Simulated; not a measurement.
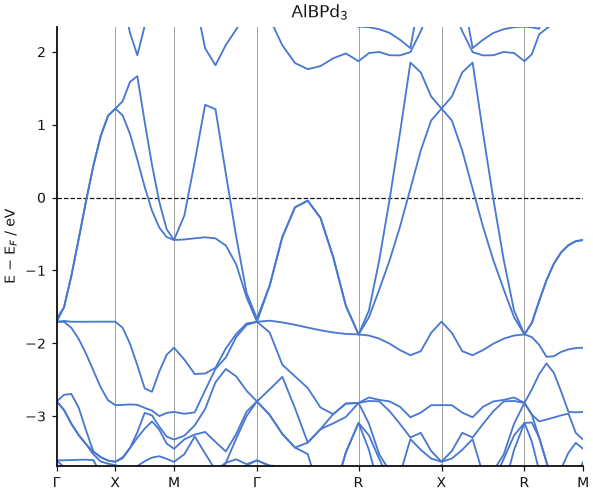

What does this figure show?

Band structure of AlBPd$_{3}$, space group Pm-3m, 5 atoms in the cell, a structure borrowed from another compound. DFT with PBE, PAW plane waves, no spin polarisation, 9×9×9 k mesh, 420 eV cutoff, Fermi-Dirac smearing of 0.1 eV. Energies are counted from the Fermi level. The path runs straight from each named point to the next.

A metal: 2 bands cross the Fermi level along this path. At R the nearest levels lie 1.88 eV below and 1.87 eV above the Fermi level.

The structure was built from a prototype or by substitution, so it need not be a known phase. The cell is at 57 GPa in this functional.

The run behind this (5 atoms in its input) took 37 s of wall time on one thread (processor not recorded). The program was a development build.
